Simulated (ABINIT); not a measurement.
# SiF: phonon calculation (part 1 of 2)

The run: phonon calculation of SiF (2 atoms in the cell). Method and program: Kohn-Sham DFT of a periodic cell, PBE with D3(BJ), PseudoDojo NC SR PBE v0.4.1 standard, no spin polarisation (ABINIT 10.8.3).

The structure was built on a prototype by a generator; it need not be a known phase.

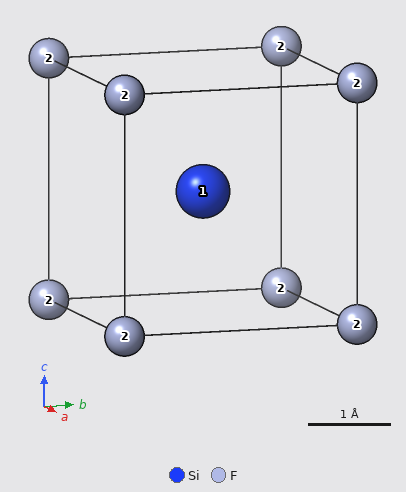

Figure 1. The structure (ball-and-stick view of the cell of the calculation, seen slightly off an axis; atoms are numbered from 1 in the order of the input). An atom can appear more than once, as a periodic image.

Input:
```
ndtset 2

pp_dirpath "./"
pseudos "Si.upf, F.upf"

acell 3.00553341 3.00553341 3.00553341 Angstrom
rprim
     1.0000000000     0.0000000000     0.0000000000
     0.0000000000     1.0000000000     0.0000000000
     0.0000000000     0.0000000000     1.0000000000
ntypat 2
znucl 14 9
natom 2
typat 1 2
chkprim 0
chksymtnons 0
tolsym 1.0e-6
xred
            1/2            1/2            1/2
            0.0            0.0            0.0

ecut 42.0
ecutsm 0.5

ngkpt 8 8 8
nshiftk 1
shiftk 0.5 0.5 0.5

ixc 11
vdw_xc 7

nband 14
occopt 3
tsmear 0.05 eV

nstep 80

prteig 0
prtebands 0
prtwf 0
prtden 0
prtpot 0

kptopt1 1
tolvrs1 1.0e-15
prtwf1 1
tolwfr1 1.0e-14
nbdbuf1 4
nline1 6

rfphon2 1
rfatpol2 1 2
rfdir2 1 1 1
getwfk2 1
kptopt2 2
nqpt2 1
qpt2 0.0 0.0 0.0
tolvrs2 1.0e-10
```

File mrgddb.in:
```
merged_DDB
SiF
2
runo_DS1_DDB
runo_DS2_DDB
```

File anaddb.abi:
```
ddb_filepath "merged_DDB"
output_file "anaddb.abo"
outdata_prefix "ana"
asr 1
chneut 0
dipdip 0
dieflag 0
enunit 0
eivec 1
nph1l 1
qph1l 0.0 0.0 0.0 1.0
```

Run as:
```bash
abinit run.abi > log 2>&1
mrgddb < mrgddb.in > mrgddb.log 2>&1
anaddb anaddb.abi > anaddb.log 2>&1
```

Output:
```
.Version 10.8.3 of ABINIT
 DATASET    1 : space group Pm -3 m (#221); Bravais cP (primitive cubic)
================================================================================
 Values of the parameters that define the memory need for DATASET  1.
     intxc =       0    ionmov =       0      iscf =       7    lmnmax =       6
     lnmax =       6     mgfft =      36  mpssoang =       3    mqgrid =    3001
     natom =       2  nloc_mem =       1    nspden =       1   nspinor =       1
    nsppol =       1      nsym =      48    n1xccc =    2501    ntypat =       2
    occopt =       3   xclevel =       2
       mpw =        2400          nfft =       46656          nkpt =          20
================================================================================
================================================================================

 DATASET    2 : space group Pm -3 m (#221); Bravais cP (primitive cubic)
================================================================================
 Values of the parameters that define the memory need for DATASET  2 (RF).
     intxc =       0      iscf =       7    lmnmax =       6     lnmax =       6
     mgfft =      36  mpssoang =       3    mqgrid =    3001     natom =       2
  nloc_mem =       1    nspden =       1   nspinor =       1    nsppol =       1
      nsym =      48    n1xccc =    2501    ntypat =       2    occopt =       3
   xclevel =       2
      nfft =       46656          nkpt =         256
================================================================================
================================================================================

--------------------------------------------------------------------------------
------------- Echo of variables that govern the present computation ------------
--------------------------------------------------------------------------------
 -outvars: echo values of preprocessed input variables --------
            acell      5.6796350072E+00  5.6796350072E+00  5.6796350072E+00 Bohr
              amu      2.80855000E+01  1.89984032E+01
          chkprim           0
      chksymtnons           0
             ecut      4.20000000E+01 Hartree
           ecutsm      5.00000000E-01 Hartree
           getwfk1          0
           getwfk2          1
              ixc          11
           jdtset        1    2
                       outvar_i_n : Printing only first  50 k-points.
           kptopt1          1
           kptopt2          2
         kptrlatt        8    0    0      0    8    0      0    0    8
          kptrlen      4.54370801E+01
            natom           2
            nband1         14
            nband2         14
           nbdbuf1          4
           nbdbuf2          2
           ndtset           2
            ngfft          36      36      36
             nkpt1         20
             nkpt2        256
            nline1          6
            nline2          4
             nqpt1          0
             nqpt2          1
            nstep          80
             nsym          48
           ntypat           2
                       prtocc : prtvol=0, do not print more k-points.
           occopt           3
        optdriver1          0
        optdriver2          1
           prtden           0
        prtebands           0
           prteig           0
            prtwf1          1
            prtwf2          0
           rfphon1          0
           rfphon2          1
           shiftk      5.00000000E-01  5.00000000E-01  5.00000000E-01
          spgroup         221
           tolsym      1.00000000E-06
           tolvrs1     1.00000000E-15
           tolvrs2     1.00000000E-10
           tolwfr1     1.00000000E-14
           tolwfr2     0.00000000E+00
           tsmear      1.83746611E-03 Hartree
            typat      1  2
           vdw_xc           7
                       outvars : Printing only first  50 k-points.
           xangst      1.5027667050E+00  1.5027667050E+00  1.5027667050E+00
                       0.0000000000E+00  0.0000000000E+00  0.0000000000E+00
            xcart      2.8398175036E+00  2.8398175036E+00  2.8398175036E+00
                       0.0000000000E+00  0.0000000000E+00  0.0000000000E+00
             xred      5.0000000000E-01  5.0000000000E-01  5.0000000000E-01
                       0.0000000000E+00  0.0000000000E+00  0.0000000000E+00
            znucl       14.00000    9.00000

================================================================================

 chkinp: Checking input parameters for consistency, jdtset=   1.

 chkinp: Checking input parameters for consistency, jdtset=   2.

================================================================================
== DATASET  1 ==================================================================

--- !DatasetInfo
iteration_state: {dtset: 1, }
dimensions: {natom: 2, nkpt: 20, mband: 14, nsppol: 1, nspinor: 1, nspden: 1, mpw: 2400, }
cutoff_energies: {ecut:  42.0, pawecutdg:  -1.0, }
electrons: {nelect:   1.10000000E+01, charge:   0.00000000E+00, occopt:   3.00000000E+00, tsmear:   1.83746611E-03, }
meta: {optdriver: 0, ionmov: 0, optcell: 0, iscf: 7, paral_kgb: 0, }
...

 Exchange-correlation functional for the present dataset will be:
  GGA: Perdew-Burke-Ernzerhof functional - ixc=11
  J.P.Perdew, K.Burke, M.Ernzerhof, PRL 77, 3865 (1996)

 Real(R)+Recip(G) space primitive vectors, cartesian coordinates (Bohr,Bohr^-1):
 R(1)=  5.6796350  0.0000000  0.0000000  G(1)=  0.1760677  0.0000000  0.0000000
 R(2)=  0.0000000  5.6796350  0.0000000  G(2)=  0.0000000  0.1760677  0.0000000
 R(3)=  0.0000000  0.0000000  5.6796350  G(3)=  0.0000000  0.0000000  0.1760677
 Unit cell volume ucvol=  1.8321511E+02 bohr^3
 Angles (23,13,12)=  9.00000000E+01  9.00000000E+01  9.00000000E+01 degrees

 getcut: wavevector=  0.0000  0.0000  0.0000  ngfft=  36  36  36
         ecut(hartree)=     42.000   => boxcut(ratio)=   2.17266

--- Pseudopotential description ------------------------------------------------
- pspini: atom type   1  psp file is ./Si.upf
  14.00000   4.00000  171031                  znucl, zion, pspdat
12 -101130 2 -1 1510                          pspcod,pspxc,lmax,lloc,mmax
     nproj     2     2     2

- pspini: atom type   2  psp file is ./F.upf
   9.00000   7.00000  171031                  znucl, zion, pspdat
12 -101130 2 -1 832                           pspcod,pspxc,lmax,lloc,mmax
     nproj     2     2     1

   1.56414189E+02                                ecore*ucvol(ha*bohr**3)
--------------------------------------------------------------------------------

================================================================================

--- !BeginCycle
iteration_state: {dtset: 1, }
solver: {iscf: 7, nstep: 80, nline: 6, wfoptalg: 0, }
tolerances: {tolwfr: 1.00E-14, tolvrs: 1.00E-15, }
...

     iter   Etot(hartree)      deltaE(h)  residm     vres2
 ETOT  1  -28.773445368132    -2.877E+01 1.825E-02 2.949E+02
 ETOT  2  -28.656960007667     1.165E-01 1.790E-06 6.646E+02
 ETOT  3  -28.832349259682    -1.754E-01 4.562E-03 3.006E+01
 ETOT  4  -28.838879262836    -6.530E-03 2.089E-04 4.369E-02
 ETOT  5  -28.838888898482    -9.636E-06 2.975E-07 3.936E-02
 ETOT  6  -28.838895930993    -7.033E-06 2.352E-07 8.616E-05
 ETOT  7  -28.838895945325    -1.433E-08 4.135E-10 1.154E-06
 ETOT  8  -28.838895945631    -3.061E-10 4.936E-12 2.876E-08
 ETOT  9  -28.838895945636    -5.329E-12 1.981E-13 1.309E-11
 ETOT 10  -28.838895945635     9.592E-13 5.380E-15 1.891E-13
 ETOT 11  -28.838895945637    -1.538E-12 5.734E-15 1.038E-14
 ETOT 12  -28.838895945635     1.261E-12 5.827E-15 7.592E-17

 At SCF step   12  max residual=  5.83E-15 < tolwfr=  1.00E-14 AND vres2   =  7.59E-17 < tolvrs=  1.00E-15 =>converged.

 Cartesian components of stress tensor (hartree/bohr^3)
  sigma(1 1)= -2.94884391E-06  sigma(3 2)=  0.00000000E+00
  sigma(2 2)= -2.94884391E-06  sigma(3 1)=  0.00000000E+00
  sigma(3 3)= -2.94884391E-06  sigma(2 1)=  0.00000000E+00

--- !ResultsGS
iteration_state: {dtset: 1, }
comment   : Summary of ground state results
lattice_vectors:
- [  5.6796350,   0.0000000,   0.0000000, ]
- [  0.0000000,   5.6796350,   0.0000000, ]
- [  0.0000000,   0.0000000,   5.6796350, ]
lattice_lengths: [   5.67964,    5.67964,    5.67964, ]
lattice_angles: [ 90.000,  90.000,  90.000, ] # degrees, (23, 13, 12)
lattice_volume:   1.8321511E+02
convergence: {deltae:  1.261E-12, res2:  7.592E-17, residm:  5.827E-15, diffor: null, }
etotal    :  -2.88388959E+01
entropy   :   0.00000000E+00
fermie    :   1.91586136E-01
cartesian_stress_tensor: # hartree/bohr^3
- [ -2.94884391E-06,   0.00000000E+00,   0.00000000E+00, ]
- [  0.00000000E+00,  -2.94884391E-06,   0.00000000E+00, ]
- [  0.00000000E+00,   0.00000000E+00,  -2.94884391E-06, ]
pressure_GPa:   8.6758E-02
xred      :
- [  5.0000E-01,   5.0000E-01,   5.0000E-01, Si]
- [  0.0000E+00,   0.0000E+00,   0.0000E+00,  F]
cartesian_forces: # hartree/bohr
- [ -0.00000000E+00,  -0.00000000E+00,  -0.00000000E+00, ]
- [ -0.00000000E+00,  -0.00000000E+00,  -0.00000000E+00, ]
force_length_stats: {min:   0.00000000E+00, max:   0.00000000E+00, mean:   0.00000000E+00, }
...

 Integrated electronic density in atomic spheres:
 ------------------------------------------------
 Atom  Sphere_radius  Integrated_density
    1        2.00000          1.47851206
    2        2.00000          6.93135147
================================================================================

 ----iterations are completed or convergence reached----

 Mean square residual over all n,k,spin=   41.054E-17; max=  58.271E-16
 reduced coordinates (array xred) for    2 atoms
       0.500000000000      0.500000000000      0.500000000000
       0.000000000000      0.000000000000      0.000000000000
 rms dE/dt=  0.0000E+00; max dE/dt=  0.0000E+00; dE/dt below (all hartree)
    1       0.000000000000      0.000000000000      0.000000000000
    2       0.000000000000      0.000000000000      0.000000000000

 cartesian coordinates (angstrom) at end:
    1      1.50276670500000     1.50276670500000     1.50276670500000
    2      0.00000000000000     0.00000000000000     0.00000000000000

 cartesian forces (hartree/bohr) at end:
    1     -0.00000000000000    -0.00000000000000    -0.00000000000000
    2     -0.00000000000000    -0.00000000000000    -0.00000000000000
 frms,max,avg= 0.0000000E+00 0.0000000E+00   0.000E+00  0.000E+00  0.000E+00 h/b

 cartesian forces (eV/Angstrom) at end:
    1     -0.00000000000000    -0.00000000000000    -0.00000000000000
    2     -0.00000000000000    -0.00000000000000    -0.00000000000000
 frms,max,avg= 0.0000000E+00 0.0000000E+00   0.000E+00  0.000E+00  0.000E+00 e/A
 length scales=  5.679635007166  5.679635007166  5.679635007166 bohr
              =  3.005533410000  3.005533410000  3.005533410000 angstroms
 Fermi (or HOMO) energy (hartree) =   0.19159   Average Vxc (hartree)=  -0.38009
 Eigenvalues (hartree) for nkpt=  20  k points:
 kpt#   1, nband= 14, wtk=  0.01563, kpt=  0.0625  0.0625  0.0625 (reduced coord)
  -0.69675   -0.14349   -0.00637   -0.00637    0.00676    0.34495    0.34495    0.36990
   0.45601    0.45601    0.79203    0.79203    0.80351    0.82126
      occupation numbers for kpt#   1
   2.00000    2.00000    2.00000    2.00000    2.00000    0.00000    0.00000    0.00000
   0.00000    0.00000    0.00000    0.00000    0.00000    0.00000
 prteigrs : prtvol=0 or 1, do not print more k-points.

--- !EnergyTerms
iteration_state     : {dtset: 1, }
comment             : Components of total free energy in Hartree
kinetic             :  1.74001255288549E+01
hartree             :  8.74991965070800E+00
xc                  : -6.96501349281435E+00
Ewald energy        : -2.01890394539856E+01
psp_core            :  8.53718836953077E-01
local_psp           : -2.67808522880722E+01
non_local_psp       : -1.88831087021128E+00
VdWaals_dft_d       : -1.87534122824209E-02
internal            : -2.88382055008500E+01
'-kT*entropy'       : -6.90444785433282E-04
total_energy        : -2.88388959456354E+01
total_energy_eV     : -7.84746336484341E+02
band_energy         : -1.43771477730524E+00
...
```

Time and hardware: the PBE+D3(BJ) phonon run behind this needed 88 s of wall time on one thread of Arm Neoverse V1. The host was shared, so the time is rough.
